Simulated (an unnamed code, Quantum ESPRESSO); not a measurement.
# Evanescent states of SrZrO3, cubic perovskite type, lattice constant set to 4.117 Å, part 4 of 4

Wanted: the complex band structure of SrZrO3, cubic perovskite type, lattice constant set to 4.117 Å, as for a tunnel barrier.

Quantum ESPRESSO 7.5; plane-wave DFT, LDA, GBRV ultrasoft pseudopotentials; cross-check by the unnamed code with PAW datasets.

So far. Step 2 (SCF with pw.x): The run needed 10 iterations to bring the estimated error under 1e-09 Ry.

The structure was built from a prototype and need not be the compound's stable phase.

**5. The same in the unnamed code**

As a check, the same structure is run in the unnamed code.

Level of this step: plane-wave DFT, LDA, unnamed-code PAW (unnamed code).

Input file input.yaml:

```yaml
crystal:
  lattice:
    - [4.117, 0.0, 0.0]
    - [0.0, 4.117, 0.0]
    - [0.0, 0.0, 4.117]
  atoms:
    - { symbol: Sr, position: [0.0, 0.0, 0.0] }
    - { symbol: O, position: [0.5, 0.5, 0.0] }
    - { symbol: Zr, position: [0.5, 0.5, 0.5] }
    - { symbol: O, position: [0.5, 0.0, 0.5] }
    - { symbol: O, position: [0.0, 0.5, 0.5] }
kpoints:
  mp_grid: { grid: [6, 6, 6] }
hamiltonian:
  xc: lda
scf:
  occupations: { method: fixed }
  convergence: { dr2_threshold: 1.0e-09 }
output:
  transmission:
    leads: [[0, 0]]
    kpoints: [[0, 0], [0.5, 0], [0.5, 0.5], [0.25, 0]]
    e_range: [-2.04, 4.93]
    de: 0.17
```

Launch:

```
$ dft run input.yaml --threads 2 --pin off --max-ram 4096MiB --backend cpu --events-out ev --progress --plain --runs-dir out
```

Numbers of over 12 decimals in the logs are rounded to 6 here.

Log:

```text
Engine: dft, x86_64-unknown-linux-gnu
Pseudopotentials: kind: paw
Pseudopotential: Sr, paw, valence charge 10, recommended cutoff 420 eV (normal), Sr.paw
Pseudopotential: O, paw, valence charge 6, recommended cutoff 420 eV (normal), O.paw
Pseudopotential: Zr, paw, valence charge 12, recommended cutoff 420 eV (normal), Zr.paw
Functional definition: SPW92
  exchange = slater_x
  correlation = pw_c
Crystal: 5 atoms, lattice volume = 69.782 Å³
Basis set: ecut = 420 eV, 1357 PW (Γ)
Bands: 25, of which v1, the nominal top of the filled ones, is band 20 counted from 1 (19 counted from 0)
Symmetry: 48 space group operations
Space group: Pm-3m (ITA 221), of the structure as read, at distance tolerance 4.1e-5 Å
k-points: 20 of 216
Non-local potential: Sr, projectors of the file, l = 0: 3, l = 1: 2, l = 2: 2
Non-local potential: O, projectors of the file, l = 0: 2, l = 1: 2, l = 2: 1
Non-local potential: Zr, projectors of the file, l = 0: 3, l = 1: 2, l = 2: 2, l = 3: 2
PAW form: soft (Blöchl's): semilocal exchange-correlation on the pseudo side does not see the compensation charge
PAW frozen core: Sr, regenerated for the run's functional, and the local potential with it (the file was generated under x = pbe(κ = 0.804, μ = 0.219515), c = pbe(β = 0.066725))
PAW frozen core: O, regenerated for the run's functional, and the local potential with it (the file was generated under x = pbe(κ = 0.804, μ = 0.219515), c = pbe(β = 0.066725))
PAW frozen core: Zr, regenerated for the run's functional, and the local potential with it (the file was generated under x = pbe(κ = 0.804, μ = 0.219515), c = pbe(β = 0.066725))
PAW one-centre angular grid: Sr, 110 points (default); XC on 64 Gauss nodes
PAW one-centre angular grid: O, 110 points (default); XC on 64 Gauss nodes
PAW one-centre angular grid: Zr, 590 points (default); XC on 64 Gauss nodes
Initial density: superposition of atomic densities (neutral atoms: chi_scale 0, normalization atom), corrected by the library's trained network
Initial wavefunctions: pseudopotential atomic-orbital guess
Functional: x = slater, c = lda
SCF iter   1: F=—  HF=-9196.844387 eV  |F-HF|=—  |Δ(HF+E_count)|=         —  Δρ=1.70e-2  dr2=1.88e-1  ethr=1.77e-3  ⟨swp⟩=5.0  Hψ=2257  notcnv=0  defer=37
preconditioner: auto → Resta (q_TF=auto, 2.487 Å⁻¹)  ε∞=3.7  [insulator: Δε(μ)=3.013 eV  Ē_g=16.127 eV  n_scr=18 (ndim 8)  ℏωp=26.7 eV  f_vac=0.002  ε∞_Penn≈3.7]
SCF iter   2: F=—  HF=-9196.802945 eV  |F-HF|=—  |Δ(HF+E_count)|=   4.14e-2  Δρ=6.11e-3  dr2=1.17e-2  ethr=4.69e-4  ⟨swp⟩=2.2  Hψ=902  notcnv=0  defer=52
SCF iter   3: F=—  HF=-9196.799885 eV  |F-HF|=—  |Δ(HF+E_count)|=   3.06e-3  Δρ=2.20e-3  dr2=1.89e-3  ethr=2.92e-5  ⟨swp⟩=2.1  Hψ=815  notcnv=0  defer=54
SCF iter   4: F=—  HF=-9196.799332 eV  |F-HF|=—  |Δ(HF+E_count)|=   5.52e-4  Δρ=3.19e-4  dr2=2.90e-5  ethr=4.73e-6  ⟨swp⟩=2.6  Hψ=710  notcnv=0  defer=55
SCF iter   5: F=—  HF=-9196.799334 eV  |F-HF|=—  |Δ(HF+E_count)|=   1.70e-6  Δρ=4.72e-5  dr2=9.94e-7  ethr=7.25e-8  ⟨swp⟩=2.6  Hψ=861  notcnv=0  defer=40
SCF iter   6: F=—  HF=-9196.799328 eV  |F-HF|=—  |Δ(HF+E_count)|=   5.82e-6  Δρ=7.27e-6  dr2=3.72e-8  ethr=2.49e-9  ⟨swp⟩=2.2  Hψ=653  notcnv=0  defer=27
SCF iter   7: F=—  HF=-9196.799328 eV  |F-HF|=—  |Δ(HF+E_count)|=   8.28e-9  Δρ=1.50e-6  dr2=1.31e-9  ethr=9.31e-11  ⟨swp⟩=2.0  Hψ=838  notcnv=0  defer=27
SCF iter   8: F=-9196.799328 eV  HF=-9196.799328 eV  |F-HF|=5.64e-11  |Δ(HF+E_count)|=  4.18e-10  Δρ=5.79e-7  dr2=1.91e-10  ethr=2.50e-12  ⟨swp⟩=9.4  Hψ=1913  notcnv=0
SCF 1 converged in 8 iterations: F = -9196.799328 eV  dr2 = 1.91e-10
  greatest PAW one-centre occupation: 0.997 electrons in one spin orbital (limit 2), on the Zr atom at site 2 (counted from 0), in its partial waves of l = 0
transmission: 8 of 32 steps passed
transmission: 16 of 32 steps passed
transmission: 24 of 32 steps passed
transmission: 32 of 32 steps passed
SCF converged after 8 iterations
Free energy (F): -9196.799328 eV
Harris-Foulkes:  -9196.799328 eV  (|F-HF|=5.64e-11)
Internal energy: -9196.799328 eV  (E = F + TS)
E sigma→0 (E₀):  -9196.799328 eV
Fermi energy:    8.929103 eV
--- Per-component energies (eV) ---
  E_band       = -171.618459
  E_kinetic    = 1107.171970
  E_local      = -2274.238445  (includes V_loc(G=0)·N_el)
  E_nonlocal   = 434.650558
  E_hartree    = 716.502038
  E_xc         = -553.166757
  E_vxc        = -636.798285  (∫ρ·V_xc dr)
  E_paw        = -5886.263498  (= ΣΔE_a)
  E_vpaw       = -235.416386  (= ΣTr[D̂ρ^β])
  E_aug_tail   = 0.007587  (compensation charges beyond the density's cutoff)
  E_ewald      = -2742.418084
  E_core_change = 0.955301  (= ΣΔE_core)
  E_smearing   = -0.000000  (= −TS)
  E_closure    = -0.000000  (closes the sum)
  Σ components = -9196.799328   (vs F -9196.799328, Δ=0.00e0)
--- Band table (eV; the first three rows and the last of 20) ---
  k-point 0: bands = [... 16 lower, 7.8816, 8.6744, 8.6744, 8.6744, 12.2188, 12.2188, 12.2188, 13.4493, ... 1 higher]
  k-point 1: bands = [... 16 lower, 7.6898, 7.8478, 8.6142, 8.6142, 12.3183, 12.8572, 12.8572, 14.0025, ... 1 higher]
  k-point 2: bands = [... 16 lower, 7.1937, 7.3534, 8.5543, 8.5543, 12.5465, 14.1442, 14.1442, 14.8449, ... 1 higher]
  k-point 19: bands = [... 16 lower, 5.3875, 8.9291, 8.9291, 8.9291, 15.0525, 15.0525, 15.0525, 16.3551, ... 1 higher]
--- Transmission ---
  basis      : 145 plane waves across, 8 finite elements along
  points     : 4, as listed
  energies   : 42 from -2.040000 to 4.930000 eV about the Fermi level, 0.170000 eV apart; the leads are filled to 1.644846 eV, and channels, transmission and decay are at 1.700000 eV
  crystal 0  : Sr1O3Zr1, at the sites [0, 0], period 4.1170 Å: whole cells are its period
    offset         : up to 0.0000 Å between an atom of the period and one for which it stands
    channels       : 0.000000e0 a spin
    conductance    : none, the energies end too early or step too widely for 300 K: set another output.transmission.e_range or a lower de, or, where they end at an eighth of basis.ecutwfc, a higher one
    slowest decay  : 0.2762 /Å at (0.0000, 0.0000)
```

It took 26 s on 2 threads of Intel Xeon Platinum 8488C (Sapphire Rapids), shared host; peak memory 0.53 GiB; 33 s of CPU time.

This step gave:

* free energy: -9196.7993 eV
* gap by band count: 3.290 eV
* symmetry operations: 48
* slowest decay at the grid energy nearest mid-gap: 0.2762 Å⁻¹
* peak of the smallest κ at the zone centre: 0.2867 Å⁻¹
* peak of the smallest κ at (1/2, 0): 0.3219 Å⁻¹
* peak of the smallest κ at (1/4, 0): 0.3071 Å⁻¹
* valence top, on the run's zero: 8.929 eV

K across = (0, 0) in the cell's reciprocal vectors; values within 0.0025 1/Å of each other count once, columns are sorted by size at each energy, a dash where no further value was kept. Im kz of the slowest decaying states against energy, zero at the highest filled level of the SCF mesh:

```
energy (eV)  decay 1 (Å⁻¹)  decay 2 (Å⁻¹)  decay 3 (Å⁻¹)
     -2.040          0.244          0.339          0.935
     -1.530          0.223          0.427          0.905
     -1.020         0.0773         0.0920          0.354
     -0.510          0.330          0.341          0.420
      0.000          0.121          0.271          0.422
      0.510          0.198          0.326          0.463
      1.020          0.241          0.335          0.480
      1.530          0.269          0.322          0.474
      2.040          0.287          0.292          0.460
      2.550          0.238          0.294          0.438
      3.060          0.140          0.290          0.360
      3.570          0.264          0.378          0.460
      4.080          0.197          0.312          0.315
      4.420         0.0983          0.245          0.270
```

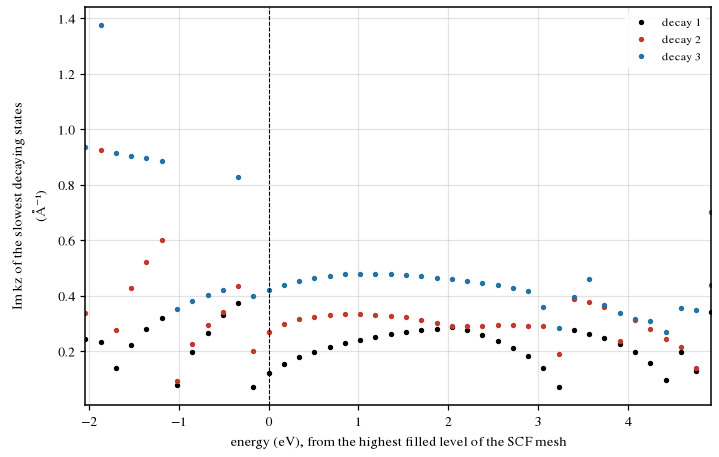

Im kz of the slowest decaying states against energy.

K across = (0, 0) in the cell's reciprocal vectors. The Re kz of states that move upwards by energy, zero at the highest filled level of the SCF mesh:

```
energy (eV)  channel 1 (Å⁻¹)  channel 2 (Å⁻¹)  channel 3 (Å⁻¹)  channel 4 (Å⁻¹)  channel 5 (Å⁻¹)  channel 6 (Å⁻¹)
     -2.040           -0.528           -0.518           -0.518           -0.212                -                -
     -1.530           -0.468           -0.376           -0.376           -0.351                -                -
     -1.020           -0.242                -                -                -                -                -
     -0.510           -0.129                -                -                -                -                -
      0.000                -                -                -                -                -                -
      0.510                -                -                -                -                -                -
      1.020                -                -                -                -                -                -
      1.530                -                -                -                -                -                -
      2.040                -                -                -                -                -                -
      2.550                -                -                -                -                -                -
      3.060                -                -                -                -                -                -
      3.570            0.163            0.163            0.458                -                -                -
      4.080            0.287            0.287                -                -                -                -
      4.420            0.356            0.356                -                -                -                -
```

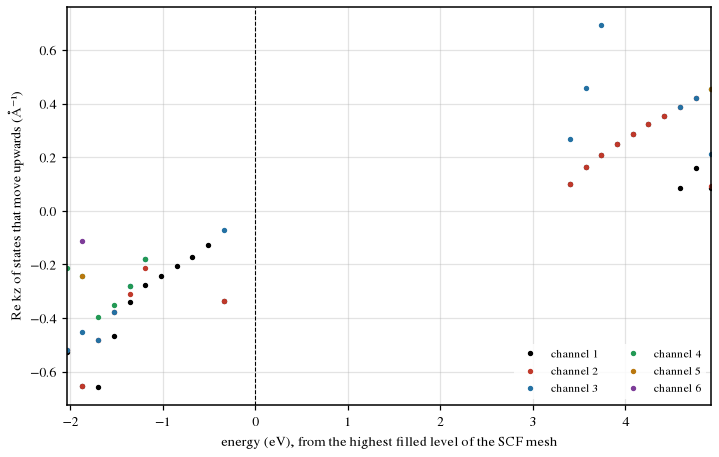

Re kz of states that move upwards against energy.

K across = (1/2, 0) in the cell's reciprocal vectors; values within 0.0025 1/Å of each other count once, columns are sorted by size at each energy, a dash where no further value was kept. Table of Im kz of the slowest decaying states by energy, zero at the highest filled level of the SCF mesh:

```
energy (eV)  decay 1 (Å⁻¹)  decay 2 (Å⁻¹)  decay 3 (Å⁻¹)
      -2.04          0.214          0.522           1.07
      -1.70          0.266          0.275          0.420
      -1.19          0.327          0.546          0.566
      -0.85          0.460          0.594          0.690
      -0.34         0.0610          0.142          0.575
       0.00          0.156          0.160          0.299
       0.34          0.204          0.346          0.443
       0.85          0.251          0.371          0.576
       1.19          0.274          0.373          0.588
       1.70          0.299          0.362          0.593
       2.04          0.312          0.345          0.591
       2.55          0.307          0.326          0.580
       2.89          0.269          0.332          0.567
       3.23          0.217          0.337          0.551
       3.74         0.0342          0.339          0.519
       4.08          0.339          0.492          0.621
       4.59          0.335          0.439          0.590
       4.93          0.329          0.393          0.540
```

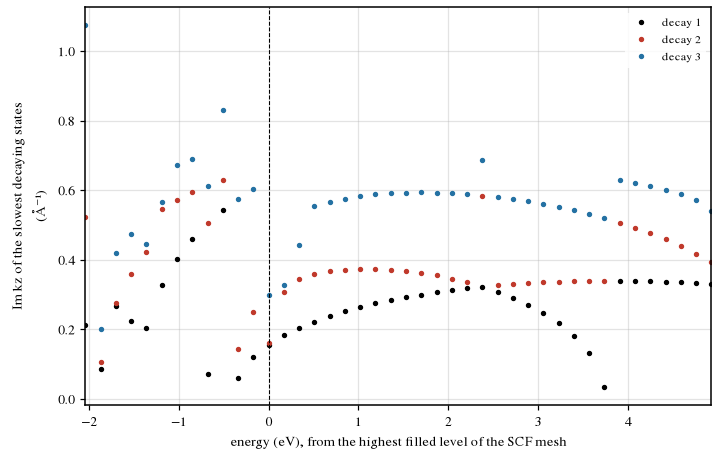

Im kz of the slowest decaying states, plotted against energy.

K across = (1/2, 1/2) in the cell's reciprocal vectors; values within 0.0025 1/Å of each other count once, columns are sorted by size at each energy, a dash where no further value was kept. Table of Im kz of the slowest decaying states by energy, zero at the highest filled level of the SCF mesh:

```
energy (eV)  decay 1 (Å⁻¹)  decay 2 (Å⁻¹)  decay 3 (Å⁻¹)
     -2.040          0.153          0.542          0.976
     -1.530         0.0768          0.591           1.00
     -1.020          0.628           1.01           1.04
     -0.510          0.101          0.655          0.824
      0.000         0.0172         0.0592          0.194
      0.510          0.246          0.320          0.689
      1.020          0.282          0.431          0.698
      1.530          0.308          0.499          0.703
      2.040          0.327          0.542          0.703
      2.550           0.34          0.563          0.698
      3.060          0.349          0.567          0.689
      3.570          0.353          0.555          0.675
      4.080          0.354          0.528          0.657
      4.420          0.352          0.502          0.642
```

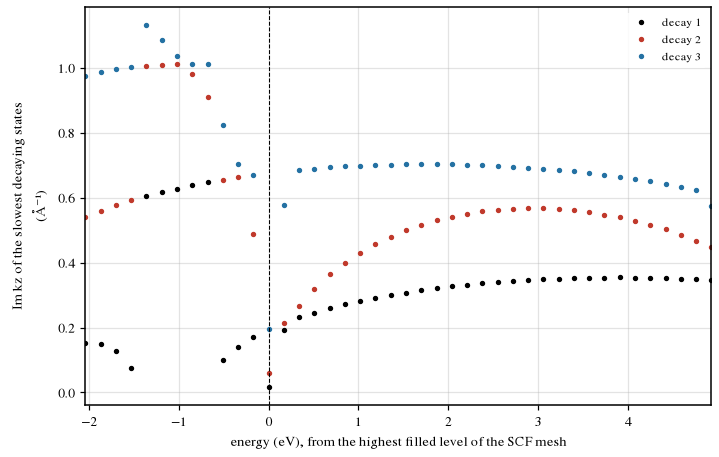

Im kz of the slowest decaying states, plotted against energy.

K across = (1/4, 0) in the cell's reciprocal vectors; values within 0.0025 1/Å of each other count once, columns are sorted by size at each energy, a dash where no further value was kept. Im kz of the slowest decaying states against energy, zero at the highest filled level of the SCF mesh:

```
energy (eV)  decay 1 (Å⁻¹)  decay 2 (Å⁻¹)  decay 3 (Å⁻¹)
      -2.04          0.518          0.586           1.02
      -1.53         0.0216         0.0561          0.366
      -1.02        0.00692          0.386          0.435
      -0.51          0.257          0.556          0.582
       0.00          0.147          0.285          0.428
       0.17          0.175          0.314          0.448
       0.68          0.232          0.351          0.481
       1.19          0.269          0.354          0.492
       1.70          0.295          0.339          0.489
       2.21          0.306          0.312          0.475
       2.72          0.251          0.324          0.449
       3.40         0.0953          0.332          0.393
       3.91          0.326          0.333          0.532
       4.42          0.202          0.324          0.329
       4.93          0.171          0.212          0.312
```

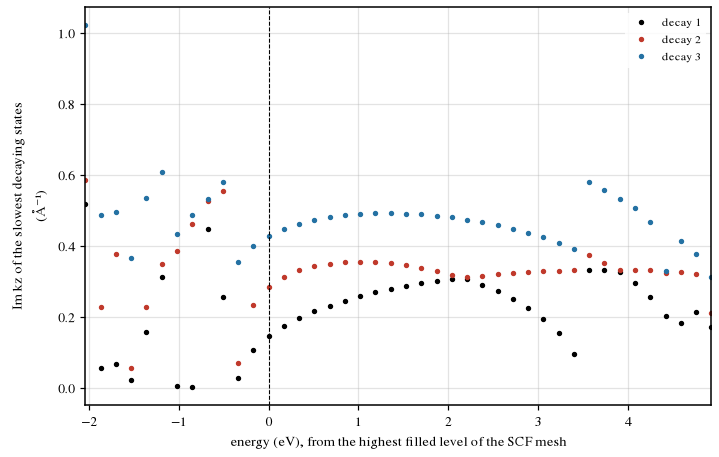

Im kz of the slowest decaying states against energy.

**6. Worked from the printed numbers**

T falls as exp(−2κd). With κ = 0.275 1/Å, 10 Å of barrier pass exp(−2 × 0.275 × 10) = 0.0041 of that channel, interfaces aside.

**7. Results**

| Quantity | Value |
| --- | --- |
| gap on the SCF mesh | 3.29 eV |
| smallest κ at mid-gap among the four k points, at the zone centre | 0.275 Å⁻¹ |
| peak of the smallest κ in the stop band at the zone centre | 0.287 Å⁻¹ |
| peak of the smallest κ in the stop band at (1/2, 0) | 0.322 Å⁻¹ |
| peak of the smallest κ in the stop band at (1/4, 0) | 0.308 Å⁻¹ |
| energy of the peak at the zone centre, over the highest filled level | 2.04 eV |
| peak at the zone centre by the unnamed code | 0.287 Å⁻¹ |

**Reading.** With a gap of 3.29 eV on the mesh, the smallest κ at mid-gap among the four k points, at the zone centre is 0.275 Å⁻¹ (LDA, GBRV ultrasoft). For a barrier with the Fermi level at mid-gap the slowest state found, at the zone centre, loses a factor of ten in probability every 4.2 Å or so. Stop bands away from the zone centre are mostly wider than the gap, so their peaks can lie above the conduction bottom. At the zone centre pwcond's peak is 0.287 and the unnamed code's 0.287 1/Å, 0 % apart. A semilocal gap is too small, often by a third to a half and by more in narrow-gap crystals, so real barriers decay faster. Spin-orbit coupling is left out; depending on the atoms that carry the levels of interest, it can split and shift them by tens to hundreds of meV.

[Logs are printed without paths, hosts, clocks, repeated set-up lines and the standing remarks that a program may print on its own settings, such as how far it seeks lower states.]

[Hosts, paths, dates, database ids (printed as entryN), source tags and the programs' standing remarks are cut or masked in the printed files.]

[Maps of the electrostatic potential energy from the unnamed code leave out the sawtooth potential of an applied field or a dipole correction, so their vacuum need not be flat; planar profiles and work functions include it.]
